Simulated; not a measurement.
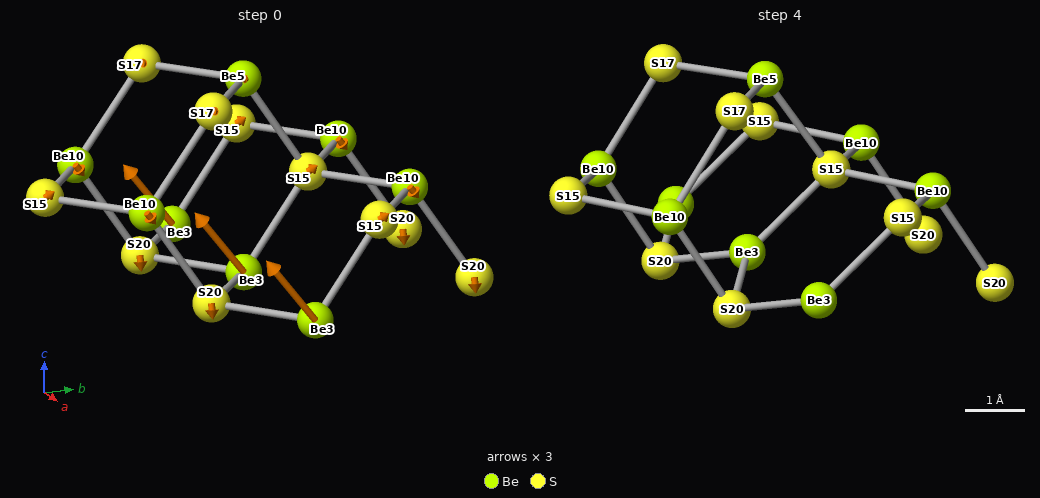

The structure of a slab of composition Be10S10 before (left) and after (right) a relaxation, at one scale. The orange arrows give the displacements, 3 times their true length.

Style: ball-and-stick. Shown: the atoms within 4.2 Å of the atom that moves most (axes of the 1 × 2 repeat of the cell, outlined in the plane, without the vacuum (origin shifted)), slightly off an axis.

Computed with an electronic-structure code, DFT, PBEsol, PAW, plane waves. Set-up: plane-wave cutoff 420 eV; k-point mesh 6 × 4 × 1; no spin polarisation; atoms relaxed in a fixed cell; force threshold 0.03 eV/Å; at most 80 steps.

**Describe what moved and what it gained.**

The energy falls by 1.183 eV per cell of the calculation in 4 geometry steps. The largest force component goes from 1.9 to 0.0037 eV/Å. The largest move relative to the layer's centre is that of Be3, 0.50 Å at 39° to the normal (+c side). By element the largest moves are Be 0.50 Å, S 0.11 Å. The lattice vectors keep their values. Near-neighbour distances that change, for instance: Be3–S20 2.120 → 2.014 Å, Be10–S17 2.084 → 2.127 Å, Be10–S15 2.057 → 2.097 Å, Be5–S15 2.148 → 2.110 Å. Bond angles that change, for instance: Be3–S20–Be10 110.1° → 93.0°, Be3–S20–Be10 108.8° → 93.0°, Be3–S15–Be5 110.5° → 95.3°.

Cost: a run of the PBEsol relaxation behind this (20 atoms in its input) took 3.2 s of wall time on one NVIDIA GB200 GPU, with 8 threads of Arm Neoverse V2. Command: `dft run in.yaml --threads 8 --pin off --max-ram 118750MiB --runs-dir r --events-out ev --progress --plain --backend cuda --devices 0, --max-vram 170GiB`. The host was shared, so the time is rough. The program was a development build.
